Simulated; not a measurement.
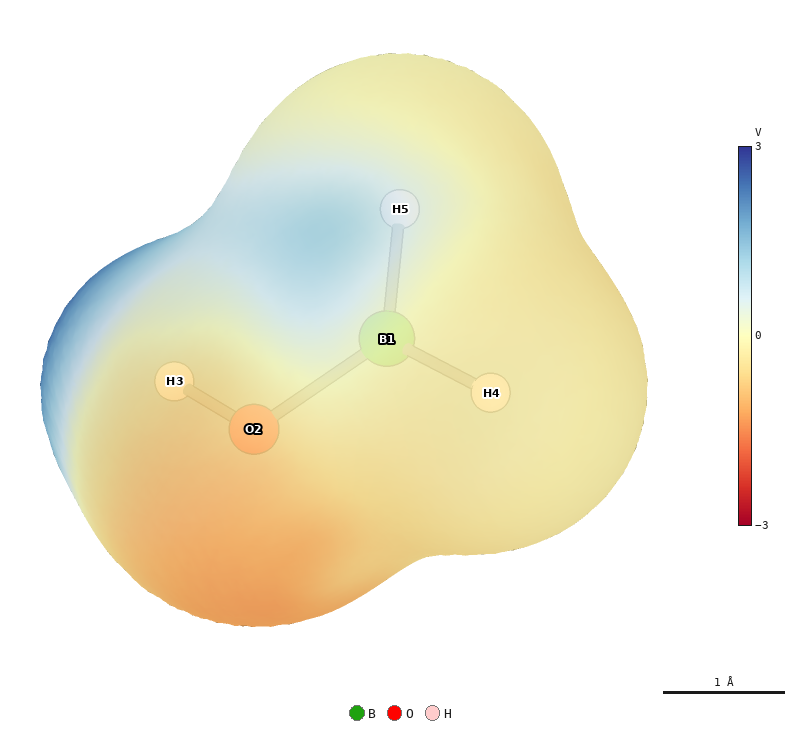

The picture shows: BH₃O. The electrostatic potential painted on the density surface at 0.002 e/bohr³, seen at a tilt; the colour scale runs from red (negative) to blue (positive).

Theory: RKS CAM-B3LYP/def2-SVP.

The calculation's input:

```
crystal:
  periodic: [false, false, false]
  atoms:
    - { symbol: B, position_ang: [0.0, 0.0, 0.0] }
    - { symbol: O, position_ang: [0.0, 0.0, 1.41] }
    - { symbol: H, position_ang: [-0.9095, -0.2814, 1.7471] }
    - { symbol: H, position_ang: [1.0305, 0.0, -0.595] }
    - { symbol: H, position_ang: [-1.0305, 0.0, -0.595] }
basis:
  gaussian: { orbitals: def2-SVP }
hamiltonian:
  xc: cam_b3lyp
relax:
  f_tol: 0.02
  max_steps: 40
output:
  orbitals: {}
```

Launched as:

```sh
dft run input.yaml --threads 1 --pin off --max-ram 2048MiB --backend cpu --events-out ev --progress --plain --runs-dir out
```

The fields are those of the run's last geometry, not of the input's.

Which sites attract a positive test charge, and which a negative one?

A positive charge is drawn to the negative regions and a negative charge to the positive ones. The most negative region (about −1.3 V) lies over O2, the most positive (about +2.8 V) over H3. O2 is a likely acceptor of a hydrogen bond.

Time and hardware: the CAM-B3LYP/def2-SVP relaxation behind this (5 atoms in its input) took 5.2 s of wall time on one thread of Arm Neoverse V2, with a peak memory of 0.1 GiB. The host was shared with other jobs. The program was a development build.
